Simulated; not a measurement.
Run report: GaN, single-point calculation (part 1 of 2)

The run: single-point calculation of GaN (slab, 8 atoms in the cell). Method and program: DFT, PBE, all-electron LAPW, scalar-relativistic, no spin polarisation.

Figures and captions count atoms from 1; the log counts them from 0 in places.

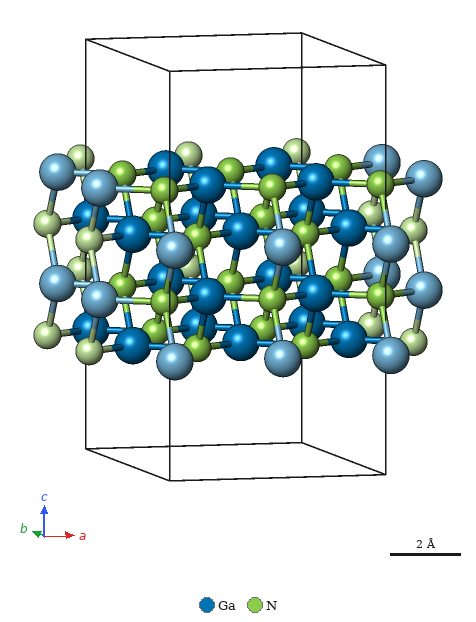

The input geometry (ball-and-stick view of the 2 × 2 repeat of the cell, with the vacuum cut short, seen slightly off an axis; neighbours outside the cell are drawn fainter). Near neighbours in the crystal (not all of them lie inside the picture): Ga has 3 N at 1.97 Å; N has 3 Ga at 1.97 Å; Ga has 4 N at 1.97 Å; N has 4 Ga at 1.97 Å.

### The input
```yaml
crystal:
  lattice:
    - [3.2162655405, 0.0, 0.0]
    - [0.0, 4.5484863476, 0.0]
    - [0.0, 0.0, 20.8244]
  atoms:
    - { symbol: Ga, position: [0.0, 0.875, 0.3841647704] }
    - { symbol: "N", position: [0.5, 0.625, 0.3841647704] }
    - { symbol: Ga, position: [0.5, 0.375, 0.4613882565] }
    - { symbol: "N", position: [0.0, 0.125, 0.4613882565] }
    - { symbol: Ga, position: [0.0, 0.875, 0.538611743] }
    - { symbol: "N", position: [0.5, 0.625, 0.538611743] }
    - { symbol: Ga, position: [0.5, 0.375, 0.6158352296] }
    - { symbol: "N", position: [0.0, 0.125, 0.6158352296] }
kpoints:
  mp_grid: { grid: [8, 6, 1] }
scf:
  occupations: { method: fermi_dirac, width: 0.02 }
hamiltonian:
  xc: pbe
  pseudopotentials: { kind: all_electron, lapw: { basis_error: 0.001 } }
output:
  forces: true
  stress: true
  eigenvalues: true
  populations: true
  dos: { projected: true, de: 0.2, e_range: [-14, 8] }
efield:
  axis: 3
  amplitude: 0
  dipole_correction: true
```

Run on 3 threads of Arm Neoverse V1, 24 GiB of memory available, shared host.

Run as:
```bash
dft run input.yaml --threads 3 --pin off --max-ram 8192MiB --backend cpu --events-out ev --progress --plain --runs-dir out
```

### Output
```
Ga: projections on atomic orbitals take those of the free atom 1s2 2s2 2p6 3s2 3p6 3d10 4s2 4p1, of charge +0.00 (hamiltonian.pseudopotentials.projection_atoms)
N: projections on atomic orbitals take those of the free atom 1s2 2s2 2p3, of charge +0.00 (hamiltonian.pseudopotentials.projection_atoms)
LAPW: plane waves up to 10.416 Å⁻¹, error target 1.0e-3 eV per atom; small_component_spin mean_spin; N in spheres of 0.866 Å, 7 of its electrons in bands, Dirac shells []; Ga in spheres of 1.104 Å, 21 of its electrons in bands, Dirac shells [] (how accurate: hamiltonian.pseudopotentials.lapw.basis_error, Limitations)
Engine: dft, aarch64-unknown-linux-gnu
Pseudopotentials: kind: all_electron
Pseudopotential: Ga, LAPW, valence charge 21, lapw/all_electron/scalar/gaussian/Ga, Koelling and Harmon's equation, gaussian nucleus
Pseudopotential: N, LAPW, valence charge 7, lapw/all_electron/scalar/gaussian/N, Koelling and Harmon's equation, gaussian nucleus
Functional definition: PBE
  parameter kappa = 0.804
  parameter beta = 0.06672455060314922
  exchange = pbe_x(kappa = kappa, mu = beta*pi^2/3)
  correlation = pbe_c(beta = beta)
Crystal: 8 atoms, lattice volume = 304.643 Å³
Basis set: ecut = 413.3541426344422 eV, 5817 PW (Γ), exchange–correlation at level 2
Bands: 68, of which v1, the nominal top of the filled ones, is band 56 counted from 1 (55 counted from 0)
Symmetry: 2 space group operations
k-points: 20 of 48 (time reversal used)
Non-local potential: Ga, projectors of the file, none
Non-local potential: N, projectors of the file, none
Initial density: superposition of atomic densities (neutral atoms: chi_scale 0, normalization atom)
Initial wavefunctions: plane waves of lowest kinetic energy (no species holds an atomic orbital)
Functional: x = pbe(κ = 0.804, μ = 0.2195149727645171), c = pbe(β = 0.06672455060314922)
iter 1 solved again at ethr=2.59e-2 eV; its pass at ethr=1.00e-1 eV (dr2=2.90e1 eV) is discarded
SCF iter   1: F=—  HF=-217569.275428 eV  |F-HF|=—  |Δ(HF+E_count)|=         —  Δρ=7.75e-2  dr2=2.90e1  ethr=2.59e-2  p=-0.000 e·Å  D=-2.27e-14 V/Å  ΔV_dip=0.00 eV  dr2_dipole=8.33e-12  V_vac-E_F(+/−)=8.79/8.79 eV  ⟨swp⟩=2.0  Hψ=8800  notcnv=0
efield: sawtooth ramp at fractional position 0.9500 (placed from the atoms, in the widest stretch of the axis that holds none; the zero of the levels goes with the place), width 0.1000; the density the first Hamiltonian is built on has a dipole p = 0.000 e·Å; the dipole correction subtracts the counter field D = 3.89e-15 V/Å, which shifts the + side's vacuum level by -0.00 eV against the − side's; the planar-averaged density in the ramp window peaks in size at 4.9e-6 e/Å³
preconditioner: auto → Resta (q_TF=auto, 2.309 Å⁻¹)  ε∞=2.3  [insulator: Δε(μ)=2.864 eV  Ē_g=16.125 eV  σ=0.020 eV  W_gap=1.00  n_scr=58 (ndim 8)  ℏωp=18.1 eV  f_vac=0.624  D(μ)=0.00/eV (n_scr^D=0)  ε∞_Penn≈2.3  vacuum switching on, ρ_ref=1.9e-2 e/Å³]
iter 2 solved again at ethr=1.70e-3 eV; its pass at ethr=2.59e-2 eV (dr2=1.90e0 eV) is discarded
SCF iter   2: F=—  HF=-217560.730806 eV  |F-HF|=—  |Δ(HF+E_count)|=    8.54e0  Δρ=2.71e-2  dr2=1.92e0  ethr=1.70e-3  p=0.000 e·Å  D=7.72e-7 V/Å  ΔV_dip=-0.00 eV  dr2_dipole=1.80e-9  V_vac-E_F(+/−)=4.67/4.67 eV  ⟨swp⟩=2.1  Hψ=7286  notcnv=0
SCF iter   3: F=—  HF=-217559.597989 eV  |F-HF|=—  |Δ(HF+E_count)|=    1.13e0  Δρ=1.17e-2  dr2=6.63e-1  ethr=1.70e-3  p=-0.000 e·Å  D=-7.41e-6 V/Å  ΔV_dip=0.00 eV  dr2_dipole=9.83e-10  V_vac-E_F(+/−)=5.65/5.65 eV  ⟨swp⟩=3.0  Hψ=4444  notcnv=0
SCF iter   4: F=—  HF=-217559.613502 eV  |F-HF|=—  |Δ(HF+E_count)|=         —  Δρ=8.79e-3  dr2=3.56e-1  ethr=5.92e-4  p=0.000 e·Å  D=1.20e-5 V/Å  ΔV_dip=-0.00 eV  dr2_dipole=8.51e-9  V_vac-E_F(+/−)=4.85/4.85 eV  ⟨swp⟩=3.0  Hψ=4419  notcnv=0
the basis was enlarged: its passes take 1.2 MiB over the memory plan, 3 of 3 planned eigensolver slots
SCF iter   5: F=—  HF=-217559.522544 eV  |F-HF|=—  |Δ(HF+E_count)|=   9.10e-2  Δρ=2.28e-3  dr2=5.07e-2  ethr=3.18e-4  p=-0.000 e·Å  D=-1.07e-6 V/Å  ΔV_dip=0.00 eV  dr2_dipole=6.32e-10  V_vac-E_F(+/−)=4.70/4.70 eV  ⟨swp⟩=3.0  Hψ=4364  notcnv=0
SCF iter   6: F=—  HF=-217559.511376 eV  |F-HF|=—  |Δ(HF+E_count)|=   1.12e-2  Δρ=9.59e-4  dr2=5.26e-3  ethr=4.53e-5  p=0.000 e·Å  D=2.56e-6 V/Å  ΔV_dip=-0.00 eV  dr2_dipole=4.24e-10  V_vac-E_F(+/−)=4.82/4.82 eV  ⟨swp⟩=3.0  Hψ=4250  notcnv=0
SCF iter   7: F=—  HF=-217559.511538 eV  |F-HF|=—  |Δ(HF+E_count)|=   1.62e-4  Δρ=3.83e-4  dr2=1.55e-3  ethr=4.69e-6  p=-0.000 e·Å  D=-1.21e-5 V/Å  ΔV_dip=0.00 eV  dr2_dipole=1.29e-8  V_vac-E_F(+/−)=4.89/4.89 eV  ⟨swp⟩=3.0  Hψ=4276  notcnv=0
SCF iter   8: F=—  HF=-217559.511269 eV  |F-HF|=—  |Δ(HF+E_count)|=   2.69e-4  Δρ=1.53e-4  dr2=2.27e-4  ethr=1.38e-6  p=0.000 e·Å  D=1.69e-5 V/Å  ΔV_dip=-0.00 eV  dr2_dipole=2.75e-8  V_vac-E_F(+/−)=4.86/4.86 eV  ⟨swp⟩=3.0  Hψ=3967  notcnv=0
SCF iter   9: F=—  HF=-217559.511226 eV  |F-HF|=—  |Δ(HF+E_count)|=   4.39e-5  Δρ=4.94e-5  dr2=2.01e-5  ethr=2.03e-7  p=-0.000 e·Å  D=-2.61e-5 V/Å  ΔV_dip=0.00 eV  dr2_dipole=6.31e-8  V_vac-E_F(+/−)=4.85/4.85 eV  ⟨swp⟩=3.0  Hψ=3929  notcnv=0
SCF iter  10: F=—  HF=-217559.511227 eV  |F-HF|=—  |Δ(HF+E_count)|=   1.63e-6  Δρ=1.78e-5  dr2=3.80e-6  ethr=1.79e-8  p=0.000 e·Å  D=9.04e-5 V/Å  ΔV_dip=-0.00 eV  dr2_dipole=7.63e-7  V_vac-E_F(+/−)=4.85/4.85 eV  ⟨swp⟩=3.0  Hψ=3956  notcnv=0
SCF iter  11: F=—  HF=-217559.511226 eV  |F-HF|=—  |Δ(HF+E_count)|=   9.83e-7  Δρ=1.39e-5  dr2=1.88e-6  ethr=3.39e-9  p=-0.000 e·Å  D=-7.33e-5 V/Å  ΔV_dip=0.00 eV  dr2_dipole=5.01e-7  V_vac-E_F(+/−)=4.85/4.84 eV  ⟨swp⟩=3.0  Hψ=3933  notcnv=0
SCF iter  12: F=—  HF=-217559.511226 eV  |F-HF|=—  |Δ(HF+E_count)|=   1.01e-7  Δρ=4.60e-6  dr2=7.99e-8  ethr=1.68e-9  p=0.000 e·Å  D=7.94e-6 V/Å  ΔV_dip=-0.00 eV  dr2_dipole=5.77e-9  V_vac-E_F(+/−)=4.85/4.85 eV  ⟨swp⟩=3.0  Hψ=3912  notcnv=0
SCF iter  13: F=-217559.511226 eV  HF=-217559.511226 eV  |F-HF|=1.07e-8  |Δ(HF+E_count)|=   2.62e-8  Δρ=1.83e-6  dr2=9.46e-9  ethr=7.13e-11  p=-0.000 e·Å  D=-9.93e-7 V/Å  ΔV_dip=0.00 eV  dr2_dipole=9.56e-11  V_vac-E_F(+/−)=4.85/4.85 eV  ⟨swp⟩=3.0  Hψ=3917  notcnv=0
SCF 1 converged in 13 iterations: F = -217559.511226 eV  dr2 = 9.46e-9
```

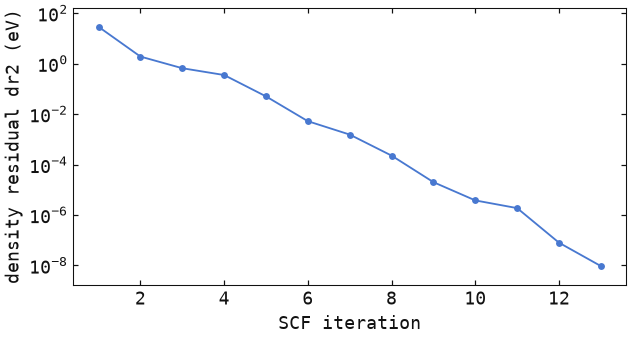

Convergence of the self-consistent field: density residual dr2 against the SCF iteration. The residual falls at every step.

```
SCF converged after 13 iterations
Free energy (F): -217559.511226 eV
Harris-Foulkes:  -217559.511226 eV  (|F-HF|=1.07e-8)
Internal energy: -217559.511226 eV  (E = F + TS)
E sigma→0 (E₀):  -217559.511226 eV
Fermi energy:    0.150990 eV
Dipole field:    D = -0.000001 V/Å  (p = -0.000002 e·Å, saw-weighted, corrected)
Work function:   Φ+ = 4.8455 eV   Φ− = 4.8455 eV
Levels:          The Fermi level and band energies are counted from a zero that moves with the ramp; work functions are not
--- Per-component energies (eV) ---
  E_band       = -7114.621588
  E_kinetic    = 221693.794794
  E_xc         = -8986.044012
  E_efield     = 0.000000  (sawtooth field / dipole correction)
  E_electrostatic = -430267.262008  (all electrons and nuclei)
  E_smearing   = -0.000000  (= −TS)
  E_closure    = 0.000000  (closes the sum)
  E_atoms      = -217514.748296  (free atoms, spherical and without spin; not in F)
  Σ components = -217559.511226   (vs F -217559.511226, Δ=0.00e0)
  Basis errors (estimates in eV, not in F): energy 4.9e-4 per atom: plane waves 4.5e-4 (2.7e-4 summed), levels above the bands 2.2e-171, relativity 4.2e-8, radial functions 4.2e-5, core shells 1.8e-10; eigenvalues (radial functions only) 1.9e-6; not estimated: angular momenta, meshes, grids; target (lapw.basis_error) 1.0e-3; muffin-tin radii N 0.866 Å, Ga 1.104 Å
--- Forces (eV/Å), atoms counted from 1 ---
  atom   1  Ga    -0.00000000    -2.27098692     1.42251604
  atom   2  N      0.00000000     1.42387533    -0.68804061
  atom   3  Ga     0.00000000     0.17226435    -0.52219651
  atom   4  N      0.00000000     0.67483114    -0.69379265
  atom   5  Ga     0.00000000     0.17225368     0.52219518
  atom   6  N      0.00000000     0.67483015     0.69377557
  atom   7  Ga    -0.00000000    -2.27095477    -1.42249252
  atom   8  N      0.00000000     1.42385885     0.68805560
  max |Σ_I F_I| component: 2.82e-5 eV/Å
--- Stress (GPa, compression-positive) ---
       -1.822767      -0.000000      -0.000000
       -0.000000      -2.823558      -0.000010
       -0.000000      -0.000010      -0.834571
  P = ⅓ Tr σ = -1.8270 GPa (-18.270 kbar)
--- Band table (eV; the first three rows and the last of 20) ---
  k-point 0: bands = ["-375.7155", "-375.7155", "-375.2263", "-375.2263", "-142.7730", "-142.7730", "-142.4149", "-142.4148", "-93.6666", "-93.6666", "-93.4380", "-93.4379", "-93.4252", "-93.4251", "-93.1673", "-93.1671", "-93.1544", "-93.1541", "-93.1516", "-93.1510", "-15.7543", "-15.2810", "-14.7291", "-14.7206", "-14.0329", "-13.9871", "-13.9824", "-13.9787", "-13.9301", "-13.9215", "-13.8361", "-13.8222", "-13.8138", "-13.8077", "-13.7074", "-13.6779", "-13.6273", "-13.5955", "-13.5461", "-13.5299", "-13.5106", "-13.0036", "-11.8326", "-11.7002", "-6.0340", "-5.4940", "-4.0581", "-3.5919", "-2.9814", "-2.5448", "-1.9824", "-1.4452", "-0.6027", "-0.5216", "-0.4180", "-0.2372", "0.4773", "1.7637", "3.9832", "4.0975", "4.7939", "4.9796", "5.6821", "6.1778", "6.2056", "6.7240", "8.0294", "8.1159"]
  k-point 1: bands = ["-375.7155", "-375.7155", "-375.2263", "-375.2263", "-142.7730", "-142.7730", "-142.4149", "-142.4148", "-93.6666", "-93.6666", "-93.4380", "-93.4380", "-93.4252", "-93.4251", "-93.1673", "-93.1671", "-93.1543", "-93.1541", "-93.1516", "-93.1511", "-15.6973", "-15.2942", "-14.7244", "-14.7169", "-14.0262", "-13.9862", "-13.9832", "-13.9808", "-13.9235", "-13.9136", "-13.8346", "-13.8155", "-13.8103", "-13.7763", "-13.7071", "-13.6847", "-13.6163", "-13.6120", "-13.5358", "-13.5322", "-13.5079", "-12.9158", "-11.9515", "-11.8790", "-5.8743", "-5.8494", "-4.4765", "-3.0687", "-2.5804", "-2.4222", "-2.3044", "-1.4024", "-0.7364", "-0.4619", "-0.3808", "-0.3752", "1.0899", "1.7102", "4.0271", "4.1768", "4.9315", "5.1275", "5.7491", "5.8089", "6.2023", "6.8993", "7.8559", "8.0324"]
```

The run behind this (8 atoms in its input) took 4.9 min on 3 threads of Arm Neoverse V1. The machine was shared, and the program was a development build.
